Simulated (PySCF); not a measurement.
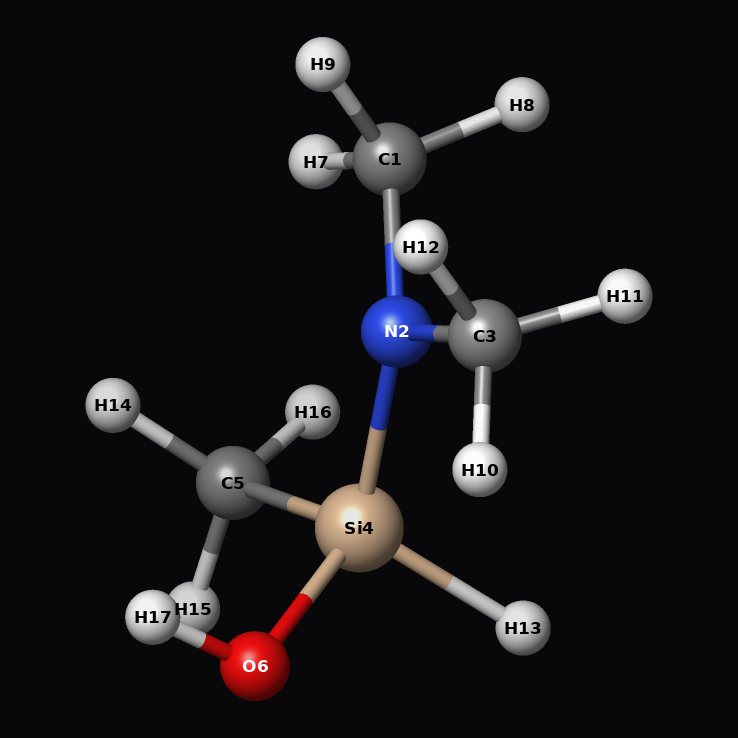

The geometry was computed by an optimisation with PBE0-D3(BJ)/def2-SVP. No frequency run is at hand to confirm it as a minimum. Properties computed with B3LYP/pcJ-1 indirect spin-spin coupling, non-relativistic, gas phase (PySCF 2.14.0). Isotopes: 13C, 1H, 15N, 17O, 29Si.

Give the spin–spin coupling constants of these pairs, with the number of bonds between them: C1/N2, N2/C3, Si4/O6, N2/H9, N2/H7, N2/H10, N2/C5, Si4/H17, Si4/H15, N2/H15, Si4/H10, Si4/H7, Si4/H9.

```csv
pair,bonds apart,J (Hz)
"C1, N2",1,−10.4
"N2, C3",1,−9.1
"Si4, O6",1,−32.3
"N2, H9",2,−0.9
"N2, H7",2,−1.3
"N2, H10",2,−1.7
"N2, C5",2,−3.8
"Si4, H17",2,4.1
"Si4, H15",2,6.2
"N2, H15",3,−2.6
"Si4, H10",3,−3.9
"Si4, H7",3,−4.8
"Si4, H9",3,−7.6
```

The B3LYP/pcJ-1 indirect spin-spin coupling run behind this (17 atoms in its input) took 84 s (wall time) on one thread (processor not recorded).
